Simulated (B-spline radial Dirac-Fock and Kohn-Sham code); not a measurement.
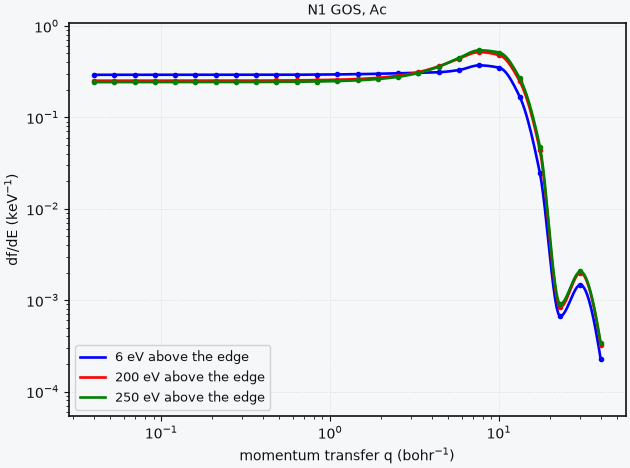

**Figure.** The generalised oscillator strength of one subshell against momentum transfer, at the energies in the key. The figure is for neutral actinium, N1 (4s) edge at 1269.0 eV. Method: first Born approximation, a Dirac–Hartree–Slater potential with a Latter tail, continuum alone (no white lines) (computed with a radial B-spline solver).

Summarise the result.

At 250 eV above the edge the optical limit (small q) is 0.243 keV⁻¹; the strength rises to 0.541 keV⁻¹ at q ≈ 7.6 bohr⁻¹ and has dropped to half near q ≈ 13 bohr⁻¹. At 6 eV above the edge the optical limit is 0.292 keV⁻¹.
